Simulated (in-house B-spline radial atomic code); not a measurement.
The americium ion Am⁸³⁺; electrons: [Ne] 3s2. Method: scalar-relativistic (spin-free one-electron X2C) RPBE, spin-polarised, spherical fractional occupations, Fermi nucleus, basis-set limit; computed with an in-house B-spline radial code. Radial functions and radii carry no picture-change correction.

```
Z = 95
electrons = 12.0
configuration = [Ne] 3s2
hamiltonian = x2c
method = rpbe,pbe
spin_polarised = True
nucleus = fermi
rms_radius = 5.9048
mass_number = 243
atomic_mass = 243.061379889
speed_of_light = 137.035999084
```

Wanted: the radial probability densities P² of 2p and 3s, each times its occupation.

2p: outer maximum at 0.0383 bohr, ⟨r⟩ = 0.0496 bohr, 0 nodes, eigenvalue −27.73 keV; 3s: outer maximum at 0.124 bohr, ⟨r⟩ = 0.130 bohr, 2 nodes, eigenvalue −12.96 keV.

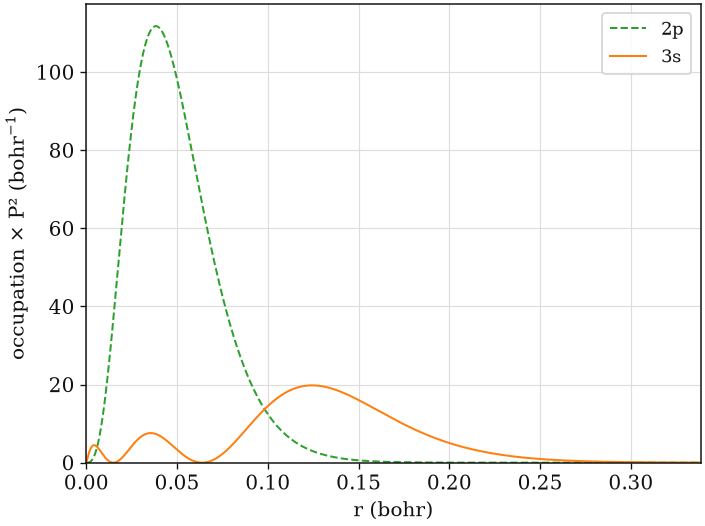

Time and hardware: the run behind this took 0.24 s of wall time on one thread (processor not recorded).
